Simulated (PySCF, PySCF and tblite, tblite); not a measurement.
# C₆H₇NSe: a path driven as rotation about a bond, and NMR exchange

How fast is rotation about a bond in C₆H₇NSe (`C#CC(=[Se])N(C)C=C`), and when do the exchanging lines merge?

Programs: PySCF 2.14.0 with density-fitted response routines of our own, and tblite 0.8.0. All values are computed, except where a source is named. Atoms count from 0 throughout.

### 1 The molecule as given

15 atoms, charge 0, multiplicity 1; geometry from: force field or distance geometry start.

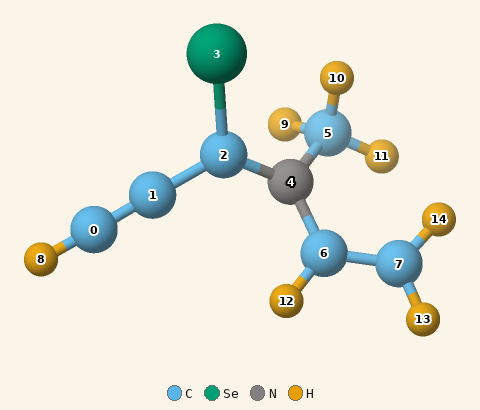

The starting geometry (carbon blue, selenium teal, nitrogen grey, hydrogen amber), atoms numbered.

### 2 GFN2-xTB relaxation, start minimum

Job settings and geometry (Å):

```
{"job": {"xc": "GFN2-xTB", "basis": "xTB", "kind": "relax"}, "charge": 0, "multiplicity": 1}
C     -3.232800    -1.067200    -0.002200
C     -2.293800    -0.341800     0.152400
C     -1.152500     0.512500     0.349700
Se    -1.597400     2.141200     1.330600
N      0.135300     0.254000    -0.118000
C      0.777000     1.309400    -0.912100
C      0.852300    -0.951500     0.106000
C      2.173300    -0.972600     0.236000
H     -4.085500    -1.702100    -0.127900
H      0.102600     1.466100    -1.773700
H      0.743200     2.205500    -0.226400
H      1.808600     1.058500    -1.199400
H      0.279300    -1.892900     0.201000
H      2.696100    -1.918900     0.409100
H      2.790000    -0.092200     0.166800
```

Started as:

```
> OMP_NUM_THREADS=1 python ens_run.py task.json out
```

This one command runs the whole study; its stages follow in the order run.

Log:

```text
step      E/eV     max force
  0    -608.95860    2.823
  1    -609.05857    5.116
  2    -609.28004    1.177
  3    -609.36758    0.961
  4    -609.40401    0.734
  5    -609.43900    0.629
  6    -609.46339    0.563
  7    -609.49438    0.543
  8    -609.51478    0.430
  9    -609.52932    0.299
 10    -609.54119    0.273
 11    -609.55402    0.335
 12    -609.56769    0.297
 13    -609.58068    0.241
 14    -609.59369    0.304
 15    -609.60925    0.403
 16    -609.62661    0.443
 17    -609.64213    0.298
 18    -609.65582    0.308
 19    -609.67245    0.348
 20    -609.69900    0.523
 21    -609.73944    0.657
 22    -609.78870    0.632
 23    -609.83620    0.455
 24    -609.86619    0.614
 25    -609.88513    0.713
 26    -609.90696    0.564
 27    -609.92302    0.900
 28    -609.94219    0.517
 29    -609.95015    0.362
 30    -609.95615    0.210
 31    -609.96494    0.439
 32    -609.97131    0.405
 33    -609.97700    0.334
 34    -609.98196    0.205
 35    -609.98674    0.211
 36    -609.99140    0.230
 37    -609.99511    0.193
 38    -609.99744    0.113
 39    -609.99895    0.118
 40    -610.00028    0.124
 41    -610.00188    0.200
 42    -610.00408    0.158
 43    -610.00627    0.094
 44    -610.00767    0.111
 45    -610.00868    0.156
 46    -610.00970    0.180
 47    -610.01074    0.116
 48    -610.01170    0.067
 49    -610.01259    0.066
 50    -610.01356    0.098
 51    -610.01467    0.111
 52    -610.01578    0.079
 53    -610.01671    0.074
 54    -610.01750    0.066
 55    -610.01830    0.085
 56    -610.01920    0.120
 57    -610.02024    0.139
 58    -610.02145    0.122
 59    -610.02270    0.124
 60    -610.02388    0.074
 61    -610.02493    0.093
 62    -610.02586    0.111
 63    -610.02655    0.097
 64    -610.02713    0.072
 65    -610.02746    0.040
 66    -610.02764    0.033
 67    -610.02781    0.045
 68    -610.02810    0.037
 69    -610.02851    0.047
 70    -610.02898    0.061
 71    -610.02941    0.056
 72    -610.02985    0.058
 73    -610.03040    0.071
 74    -610.03119    0.089
 75    -610.03217    0.093
 76    -610.03295    0.071
 77    -610.03348    0.062
 78    -610.03368    0.087
 79    -610.03411    0.038
 80    -610.03436    0.037
 81    -610.03484    0.045
 82    -610.03513    0.047
 83    -610.03550    0.041
 84    -610.03575    0.035
 85    -610.03597    0.032
 86    -610.03617    0.034
 87    -610.03641    0.041
 88    -610.03666    0.056
 89    -610.03690    0.047
 90    -610.03712    0.030
 91    -610.03732    0.037
 92    -610.03753    0.043
 93    -610.03774    0.083
 94    -610.03790    0.078
 95    -610.03802    0.027
 96    -610.03811    0.016
 97    -610.03816    0.019
 98    -610.03820    0.016
 99    -610.03824    0.018
100    -610.03827    0.016
101    -610.03831    0.016
102    -610.03835    0.016
103    -610.03841    0.018
104    -610.03848    0.025
105    -610.03861    0.031
106    -610.03881    0.050
107    -610.03906    0.057
108    -610.03932    0.045
109    -610.03955    0.031
110    -610.03977    0.032
111    -610.03996    0.041
112    -610.04010    0.068
113    -610.04034    0.037
114    -610.04052    0.032
115    -610.04069    0.028
116    -610.04079    0.028
117    -610.04094    0.021
118    -610.04103    0.025
119    -610.04108    0.023
120    -610.04112    0.024
121    -610.04117    0.020
122    -610.04123    0.021
123    -610.04127    0.014
124    -610.04129    0.011
125    -610.04131    0.009
126    -610.04133    0.009
127    -610.04135    0.010
128    -610.04137    0.012
129    -610.04138    0.010
130    -610.04140    0.010
131    -610.04142    0.010
132    -610.04144    0.008
133    -610.04145    0.007
134    -610.04145    0.005
135    -610.04146    0.007
136    -610.04146    0.004
137    -610.04146    0.004
138    -610.04146    0.004
139    -610.04147    0.002
```

The energy fell by 1.083 eV, and the atoms moved 0.82 Å (root mean square).

### 3 Relaxed scan, rotation

Job settings and geometry (Å):

```
{"job": {"xc": "GFN2-xTB", "basis": "xTB", "coordinate": [["t", [7, 6, 4, 2], 0.25], ["t", [7, 6, 4, 5], 0.25], ["t", [12, 6, 4, 2], 0.25], ["t", [12, 6, 4, 5], 0.25]], "kind": "drive"}, "charge": 0, "multiplicity": 1}
C     -2.895328    -1.375675     0.414934
C     -2.086075    -0.522429     0.156309
C     -1.273237     0.581875    -0.164250
Se    -2.147853     2.130519    -0.496860
N      0.065950     0.415243    -0.200554
C      0.949513     1.508257    -0.522610
C      0.632953    -0.820132     0.072249
C      1.933247    -1.093254     0.065686
H     -3.581396    -2.136238     0.643229
H      0.363412     2.405485    -0.712197
H      1.628535     1.696375     0.310470
H      1.530303     1.267885    -1.414473
H     -0.090469    -1.589527     0.303404
H      2.268040    -2.088507     0.292105
H      2.697992    -0.371889    -0.155610
```

Log:

```text
point  coordinate     E/eV
  0    -75.200     -610.02775
  1    -60.400     -609.98685
  2    -45.700     -609.91735
  3    -30.600     -609.84236
  4    -15.300     -609.78119
  5      0.100     -609.76402
  6     15.500     -609.79410
  7     30.600     -609.85011
  8     45.400     -609.90495
  9     60.000     -609.92207
 10     74.800     -609.90849
 11     90.000     -609.89208
```

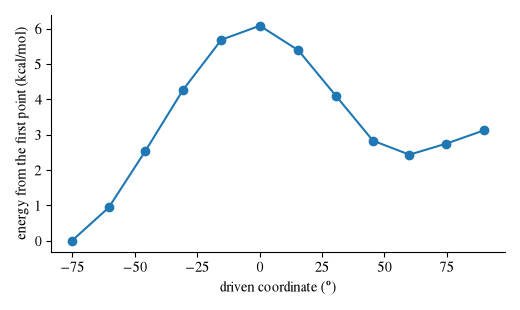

Energy along the scan.

### 4 Nudged elastic band, leg 1

Changed since step 3:

```diff
@@ -1,2 +1,2 @@
-{"job": {"xc": "GFN2-xTB", "basis": "xTB", "coordinate": [["t", [7, 6, 4, 2], 0.25], ["t", [7, 6, 4, 5], 0.25], ["t", [12, 6, 4, 2], 0.25], ["t", [12, 6, 4, 5], 0.25]], "kind": "drive"}, "charge": 0, "multiplicity": 1}
+{"job": {"xc": "GFN2-xTB", "basis": "xTB", "kind": "neb"}, "charge": 0, "multiplicity": 1}
 C     -2.895328    -1.375675     0.414934
```

Log:

```text
image   E - E0 / eV
  0       0.0000
  1       0.0348
  2       0.1328
  3       0.2545
  4       0.2663
  5       0.1635
  6       0.1163
```

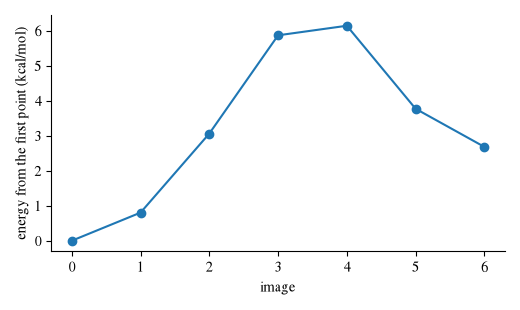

Energy along the band.

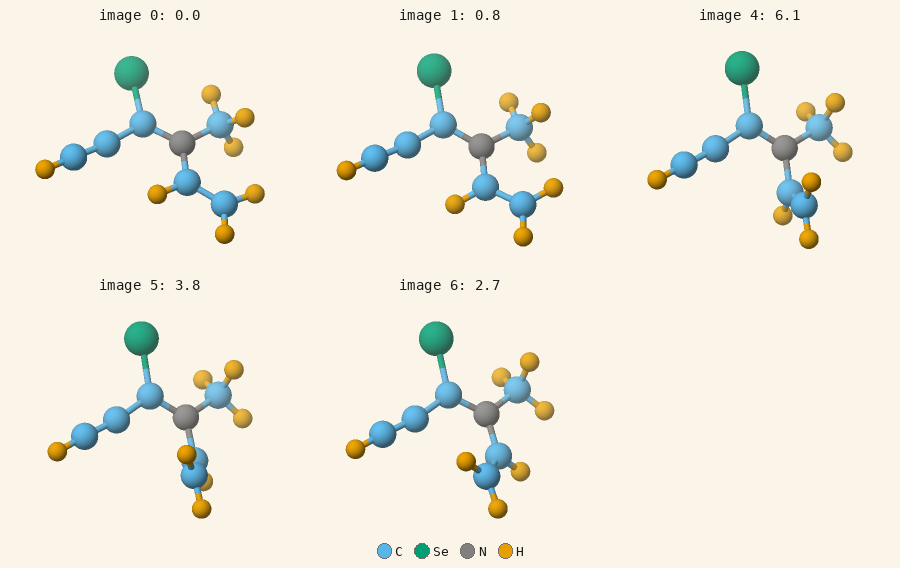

Images along the band, with energies in kcal/mol.

### 5 Saddle search, leg 1

Job settings and geometry (Å):

```
{"job": {"xc": "GFN2-xTB", "basis": "xTB", "kind": "saddle"}, "charge": 0, "multiplicity": 1}
C     -2.505590    -1.427656     0.877168
C     -1.787425    -0.514436     0.564598
C     -1.075655     0.643761     0.199638
Se    -1.860983     2.255269     0.434384
N      0.138540     0.489769    -0.335968
C      0.887652     1.622004    -0.821729
C      0.751571    -0.785355    -0.433071
C      1.369122    -1.355111     0.583114
H     -3.115307    -2.238460     1.145448
H      0.282992     2.198491    -1.525577
H      1.158601     2.281921     0.006529
H      1.791121     1.267656    -1.312718
H      0.699524    -1.245023    -1.414128
H      1.850360    -2.311121     0.482912
H      1.415480    -0.881711     1.549401
```

Log:

```text
step      E/eV     max force
  0    -609.77513   0.0479
  1    -609.76994   0.0819
  2    -609.76393   0.1962
  3    -609.76804   0.0274
  4    -609.76590   0.0529
  5    -609.76735   0.0151
  6    -609.76627   0.0134
  7    -609.76537   0.0296
  8    -609.76525   0.0152
  9    -609.76526   0.0037
 10    -609.76527   0.0022
lowest wavenumbers (cm-1): -136.8 55.3 97.2 111.7 138.5 177.7
```

Point group C1; 1 imaginary mode, 137i cm⁻¹, carried by C7, H14, H12, C6. Steps downhill from it reached both ends.

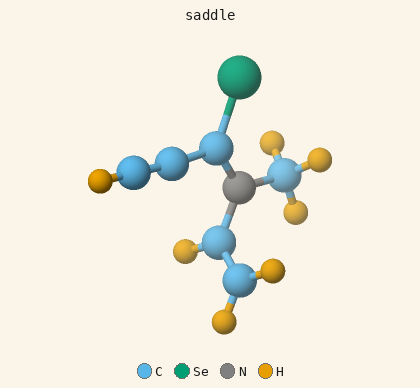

The saddle point.

### 6 Saddle search, other pyramid

Job settings and geometry (Å):

```
{"job": {"xc": "GFN2-xTB", "basis": "xTB", "kind": "saddle"}, "charge": 0, "multiplicity": 1}
C      3.244901     1.295366    -1.620143
C      2.122832     1.363615    -1.191769
C      0.820210     1.569984    -0.698887
Se     0.174829     3.255546    -0.602409
N      0.125595     0.492043    -0.324118
C     -1.207061     0.613123     0.212148
C      0.694218    -0.805250    -0.428997
C      1.424220    -1.338165     0.530760
H      4.222834     1.219048    -1.992932
H     -1.200764     1.257098     1.095325
H     -1.871607     1.067537    -0.526865
H     -1.576122    -0.374328     0.478662
H      0.491357    -1.323211    -1.360642
H      1.855057    -2.317756     0.428189
H      1.612253    -0.814966     1.453470
```

Log:

```text
step      E/eV     max force
  0    -609.76468   0.0600
  1    -609.76500   0.1083
  2    -609.76548   0.0329
  3    -609.76520   0.0501
  4    -609.76526   0.0099
  5    -609.76527   0.0014
lowest wavenumbers (cm-1): -137.6 55.3 97.7 111.9 138.5 177.7
```

Point group C1; 1 imaginary mode, 138i cm⁻¹, carried by C7, H14, H12, C6. It was not shown to link both ends.

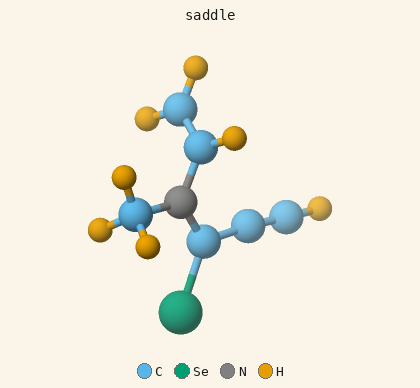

The saddle point.

### 7 Shieldings, start: PBE0/pcSseg-1 in acetonitrile

Job settings and geometry (Å):

```
{"job": {"kind": "nmr", "xc": "PBE0", "basis": "pcSseg-1", "solvent": "acetonitrile", "pop": false}, "charge": 0, "multiplicity": 1}
C     -2.895328    -1.375675     0.414934
C     -2.086075    -0.522429     0.156309
C     -1.273237     0.581875    -0.164250
Se    -2.147853     2.130519    -0.496860
N      0.065950     0.415243    -0.200554
C      0.949513     1.508257    -0.522610
C      0.632953    -0.820132     0.072249
C      1.933247    -1.093254     0.065686
H     -3.581396    -2.136238     0.643229
H      0.363412     2.405485    -0.712197
H      1.628535     1.696375     0.310470
H      1.530303     1.267885    -1.414473
H     -0.090469    -1.589527     0.303404
H      2.268040    -2.088507     0.292105
H      2.697992    -0.371889    -0.155610
```

Log:

```text
coarse grid: 60840 points
cycle   1  E = -2688.0675696344  dE =  2.857e-01  |g| = 7.845e-01  |ddm| = 3.950e+00
cycle   2  E = -2687.9595102601  dE =  1.081e-01  |g| = 8.783e-01  |ddm| = 1.311e+00
cycle   3  E = -2688.1080342853  dE = -1.485e-01  |g| = 3.771e-01  |ddm| = 1.117e+00
cycle   4  E = -2688.1403326406  dE = -3.230e-02  |g| = 8.548e-02  |ddm| = 3.823e-01
cycle   5  E = -2688.1416521877  dE = -1.320e-03  |g| = 3.546e-02  |ddm| = 7.703e-02
cycle   6  E = -2688.1419254358  dE = -2.732e-04  |g| = 8.926e-03  |ddm| = 3.129e-02
cycle   7  E = -2688.1419433169  dE = -1.788e-05  |g| = 2.503e-03  |ddm| = 1.198e-02
cycle   8  E = -2688.1419447446  dE = -1.428e-06  |g| = 7.832e-04  |ddm| = 2.716e-03
final grid: 128920 points
cycle   9  E = -2688.1419284304  dE =  1.357e-07  |g| = 1.189e-03  |ddm| = 3.033e-03
cycle  10  E = -2688.1419279852  dE =  4.452e-07  |g| = 1.827e-03  |ddm| = 2.972e-03
cycle  11  E = -2688.1419287608  dE = -7.756e-07  |g| = 1.884e-04  |ddm| = 1.820e-03
cycle  12  E = -2688.1419287693  dE = -8.492e-09  |g| = 3.618e-05  |ddm| = 1.830e-04
cycle  13  E = -2688.1419287696  dE = -3.133e-10  |g| = 7.625e-06  |ddm| = 3.357e-05
converged SCF energy = -2688.1419287696

GIAO shielding tensors (ppm)
atom      isotropic    diamagn.    paramagn.     s11        s22        s33       span
  0 C       67.637     256.304    -188.667     10.376     43.977    148.557    138.181
  1 C      106.221     253.614    -147.393     -4.151     13.460    309.355    313.505
  2 C      -11.946     246.146    -258.092   -165.166     19.596    109.732    274.898
  3 Se     766.888    2996.397   -2229.509   -284.314    915.564   1669.413   1953.727
  4 N       46.453     331.354    -284.900   -108.148     60.578    186.930    295.078
  5 C      150.913     245.590     -94.677    126.998    149.299    176.442     49.445
  6 C       43.776     253.984    -210.208    -60.816     62.459    129.684    190.500
  7 C       80.212     255.461    -175.248     -7.914     76.009    172.542    180.456
  8 H       26.347      33.220      -6.873     22.545     23.640     32.855     10.310
  9 H       25.570      28.431      -2.862     17.800     27.232     31.677     13.876
 10 H       28.505      29.106      -0.602     24.370     26.270     34.873     10.503
 11 H       28.506      28.864      -0.359     24.369     26.278     34.869     10.500
 12 H       23.454      31.957      -8.503     18.772     21.464     30.126     11.354
 13 H       26.494      28.975      -2.480     24.575     25.626     29.283      4.708
 14 H       26.562      31.053      -4.491     23.998     24.396     31.293      7.294
```

It took 27 s on 1 thread of AMD EPYC 7B13, shared host; peak memory 0.95 GiB.

Key values: HOMO -6.24 eV, LUMO -2.40 eV; dipole 5.60 D.

### 8 Shieldings, saddle of leg 1: PBE0/pcSseg-1 in acetonitrile

Job settings and geometry (Å):

```
{"job": {"kind": "nmr", "xc": "PBE0", "basis": "pcSseg-1", "solvent": "acetonitrile", "pop": false}, "charge": 0, "multiplicity": 1}
C     -2.504667    -1.427016     0.881705
C     -1.817529    -0.502986     0.533552
C     -1.112542     0.654129     0.150901
Se    -1.912474     2.265997     0.321002
N      0.125595     0.492043    -0.324118
C      0.910798     1.619958    -0.759410
C      0.694218    -0.805250    -0.428997
C      1.424220    -1.338165     0.530760
H     -3.091260    -2.243529     1.182314
H      0.383335     2.165006    -1.546461
H      1.073679     2.310074     0.072132
H      1.867962     1.265673    -1.134396
H      0.491357    -1.323211    -1.360642
H      1.855057    -2.317756     0.428189
H      1.612253    -0.814966     1.453470
```

Log:

```text
coarse grid: 60840 points
cycle   1  E = -2688.0668688745  dE =  2.469e-01  |g| = 7.606e-01  |ddm| = 3.900e+00
cycle   2  E = -2687.9841157122  dE =  8.275e-02  |g| = 7.927e-01  |ddm| = 1.264e+00
cycle   3  E = -2688.0965823494  dE = -1.125e-01  |g| = 3.941e-01  |ddm| = 1.117e+00
cycle   4  E = -2688.1324731378  dE = -3.589e-02  |g| = 7.848e-02  |ddm| = 4.014e-01
cycle   5  E = -2688.1335723770  dE = -1.099e-03  |g| = 3.166e-02  |ddm| = 6.808e-02
cycle   6  E = -2688.1337849272  dE = -2.126e-04  |g| = 9.124e-03  |ddm| = 2.958e-02
cycle   7  E = -2688.1338033686  dE = -1.844e-05  |g| = 2.945e-03  |ddm| = 1.097e-02
cycle   8  E = -2688.1338051585  dE = -1.790e-06  |g| = 8.530e-04  |ddm| = 2.777e-03
final grid: 128920 points
cycle   9  E = -2688.1337713104  dE =  1.759e-07  |g| = 1.352e-03  |ddm| = 3.811e-03
cycle  10  E = -2688.1337706564  dE =  6.540e-07  |g| = 2.173e-03  |ddm| = 3.800e-03
cycle  11  E = -2688.1337717187  dE = -1.062e-06  |g| = 3.050e-04  |ddm| = 2.355e-03
cycle  12  E = -2688.1337717412  dE = -2.248e-08  |g| = 4.138e-05  |ddm| = 2.715e-04
cycle  13  E = -2688.1337717417  dE = -4.338e-10  |g| = 9.590e-06  |ddm| = 4.342e-05
converged SCF energy = -2688.1337717417

GIAO shielding tensors (ppm)
atom      isotropic    diamagn.    paramagn.     s11        s22        s33       span
  0 C       77.182     257.752    -180.570     24.448     46.453    160.646    136.199
  1 C      103.715     251.368    -147.653     -6.648     13.935    303.858    310.506
  2 C      -11.421     249.225    -260.647   -162.661      9.117    119.281    281.942
  3 Se     896.256    2997.466   -2101.210    160.767    785.053   1742.949   1582.183
  4 N       54.182     332.567    -278.384   -111.692    113.201    161.038    272.730
  5 C      140.187     243.971    -103.784    120.867    129.599    170.097     49.230
  6 C       35.409     254.559    -219.150    -81.525     65.433    122.318    203.843
  7 C       56.024     254.133    -198.109    -60.093     63.450    164.716    224.810
  8 H       27.049      33.539      -6.491     23.625     23.811     33.710     10.084
  9 H       27.873      27.775       0.099     23.294     26.701     33.625     10.332
 10 H       27.684      28.195      -0.510     23.768     26.015     33.270      9.502
 11 H       28.101      28.292      -0.190     23.551     27.796     32.957      9.406
 12 H       24.535      30.481      -5.946     22.933     24.280     26.393      3.460
 13 H       25.615      29.024      -3.409     22.893     25.587     28.366      5.473
 14 H       25.804      31.078      -5.274     21.101     25.548     30.764      9.663
```

Run time: 34 s. Hardware: 1 thread of AMD EPYC 7B13, shared host; peak memory 0.96 GiB.

Key values: HOMO -6.16 eV, LUMO -2.06 eV; dipole 6.77 D.

Orbitals, density, ELF and potential are computed afterwards from the orbital file.

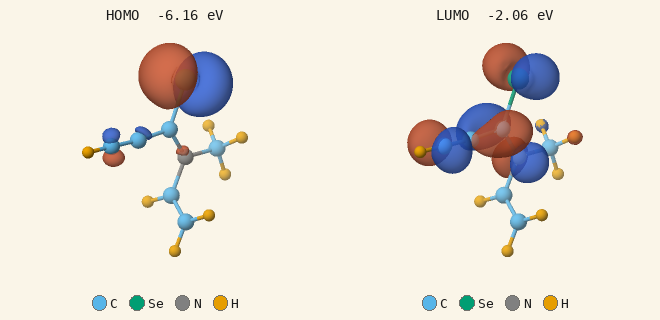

Frontier orbitals at PBE0/pcSseg-1; each surface holds 70 % of the orbital's density, blue and red mark the sign.

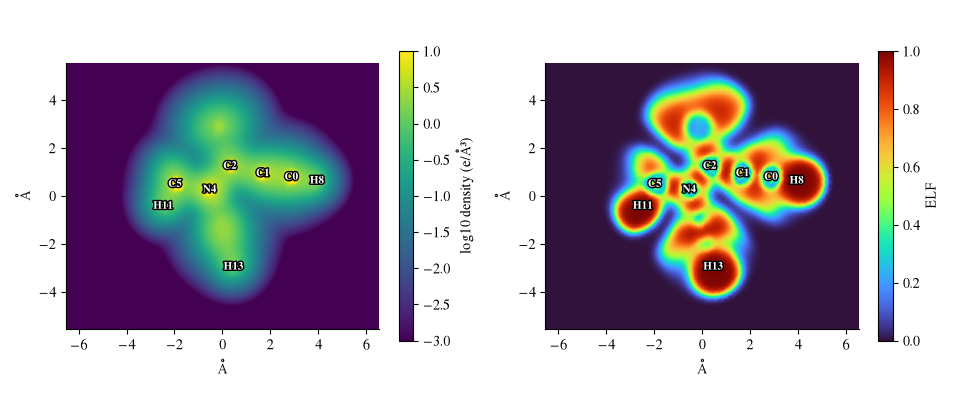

Density (left) and ELF (right) in a plane through or near 8 of the atoms.

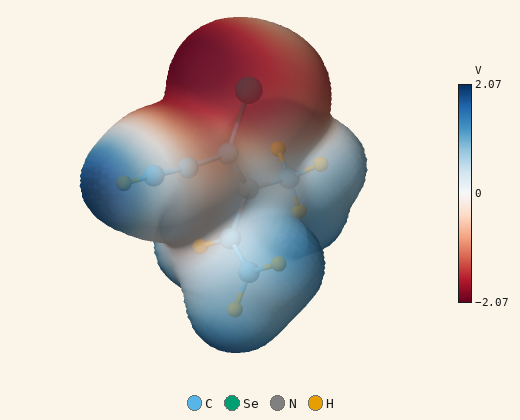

Electrostatic potential on the surface of density 0.002 e/bohr³; red is low, blue high. It runs from -2.07 V near Se3 to 1.79 V near H8.

(Part 1 of 2 ends here.)
